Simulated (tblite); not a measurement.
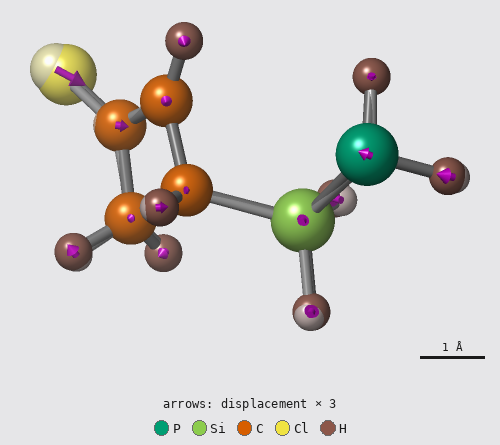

This is a relaxation of C4H8ClPSi. The starting structure is drawn faded, the final one solid; purple arrows show the displacements, 3 times their true length. The two geometries are superimposed by the best rigid fit.

A ball-and-stick model, seen at a tilt.

Level of theory: GFN2-xTB geometry optimisation, gas phase (tblite 0.8.0). 

**What happened in the run?**

The Cl atom moves most after the best rigid fit: 0.18 Å. Largest moves by element: Cl 0.18 Å, H 0.15 Å, P 0.08 Å, C 0.07 Å, Si 0.07 Å. Some distances before and after: C–Cl 1.775 → 1.710 Å, H–P 1.420 → 1.384 Å, C–C 1.532 → 1.507 Å, H–Si 1.490 → 1.468 Å. Among the angles between lasting bonds that change: P–Si–H 107.9° → 114.7°, P–Si–C 109.5° → 106.2°, Cl–C–C 133.0° → 129.8°. After 44 geometry steps the energy has fallen by 4.17 kcal/mol.

The GFN2-xTB geometry optimisation behind this (15 atoms in its input) took 0.38 s of wall time on one thread of Arm Neoverse V1, with a peak memory of 0.17 GiB. The host was shared with other jobs.
